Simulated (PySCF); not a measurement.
**C$_{2}$H$_{4}$AlI (SMILES C=[CH][AlH][I]): density, localisation and related maps**

```xyz
8

C    -1.9935    0.5418   -0.7182
C    -1.0214    0.3172   -1.6173
Al   -2.6104   -0.8121    0.5220
I    -1.5373   -3.0478    0.3806
H    -3.7369   -0.6063    1.6119
H    -2.4391    1.5474   -0.7077
H    -0.6758    1.0897   -2.3161
H    -0.5206   -0.6558   -1.6993
```

Geometry: PBE0-D4/def2-SVP; core potentials replace the inner electrons of I.

Theory: Gaussian-basis quantum chemistry of an isolated molecule with PySCF, energy and nuclear gradient, functional PBE0 in PySCF.

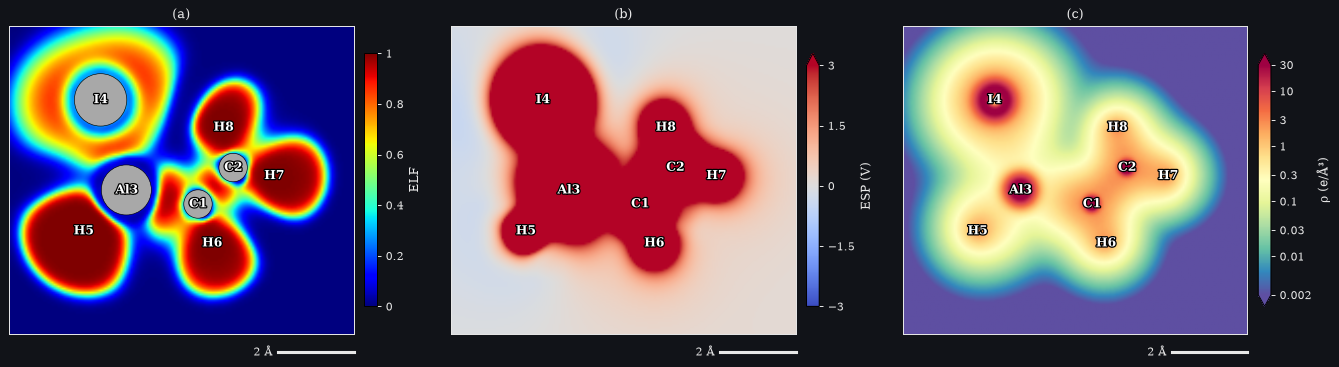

Figure 1. (a) electron localisation function; (b) molecular electrostatic potential; (c) electron density on the molecular plane. Grey discs cover the atomic cores in the ELF map.

What do the fields say about this system?

- The plane passes through C, Al, I and H nuclei.
- C–C (1.34 Å): ρ at the midpoint is about 2.3 e/Å³; the ELF peaks at about 0.90 between the atoms: a multiple bond.
- C–Al (1.94 Å): the density is about 0.74 e/Å³ at the midpoint; the ELF peaks at about 0.95 between the atoms (a shared but strongly polarised pair).
- Al–I (2.48 Å): the density is about 0.56 e/Å³ at the midpoint; the ELF peaks at about 0.85 in the valence shell of I, 1.3 Å from its nucleus, and is about 0.80 at the midpoint.
- C–H (1.10 Å): ρ at the midpoint is about 2 e/Å³; the ELF climbs to about 1 towards the hydrogen, as it does in any bond to H (an ordinary covalent bond to hydrogen).
- Al–H (1.58 Å): ρ at the midpoint is about 0.56 e/Å³; the ELF climbs to about 1 towards the hydrogen.
- The ELF also peaks beside I4, away from the bonds: lone-pair regions.
- In this plane, outside the dense part of the molecule, the potential is most negative (−0.4 V) near I4.

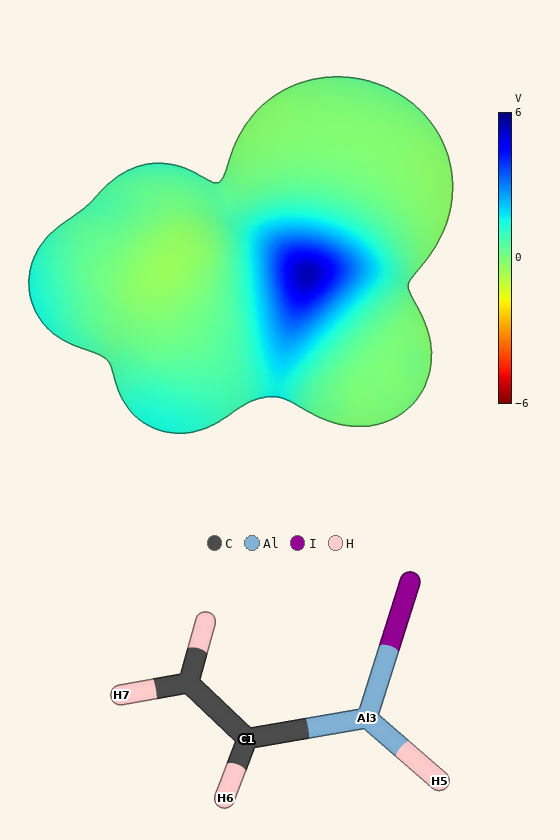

Figure 2. The molecular electrostatic potential painted on the density surface at 0.004 e/bohr³, seen at a tilt; the colour scale runs from red (negative) to blue (positive). The bare structure is drawn below in the same view.

Where is the surface potential most negative and most positive?

The most negative region (about −0.4 V) lies over the π face of C1 and C2, the most positive (about +5.3 V) over Al3. I4 shows a σ-hole: about +0.6 V at the tip opposite its bond, against about −0.2 V on its flanks.

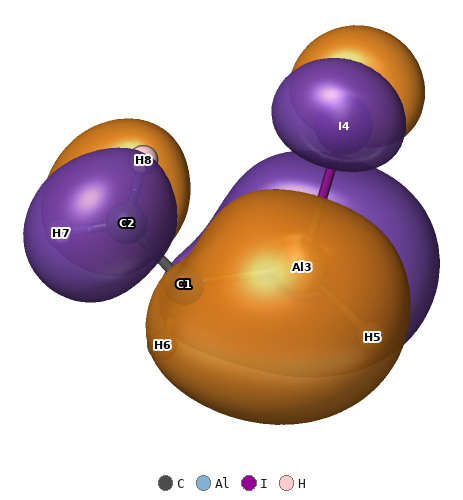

Figure 3. The LUMO at ±0.05 Å⁻³ᐟ² (orange and purple are the two phases), seen at a tilt.

Where does this orbital lie, and at what energy?

By Hirshfeld shares it lies mainly on Al3 (about 50 %), C2 (about 20 %), C1 (about 10 %) and I4 (about 10 %); it changes sign across the molecular plane (π type); π-antibonding (a node) across C1–C2. Its energy is −1.90 eV.

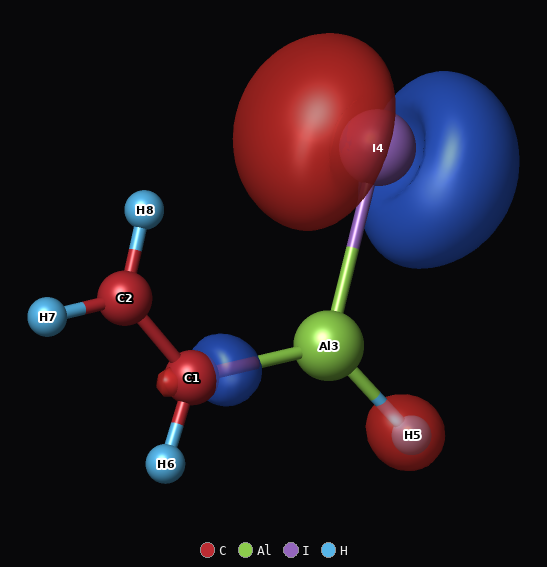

Figure 4. The HOMO at ±0.15 Å⁻³ᐟ² (blue and red are the two phases), seen at a tilt.

Describe this orbital and give its energy.

It lies mainly on I4 (about 85 %); it is symmetric in the molecular plane (an in-plane orbital: σ, lone-pair or in-plane π type); largely a lone pair of I4. Its energy is −7.60 eV.

Run time: the PySCF run behind this (8 atoms in its input) took 36 s of wall time on 2 threads of Arm Neoverse V1. The host was shared with other jobs.
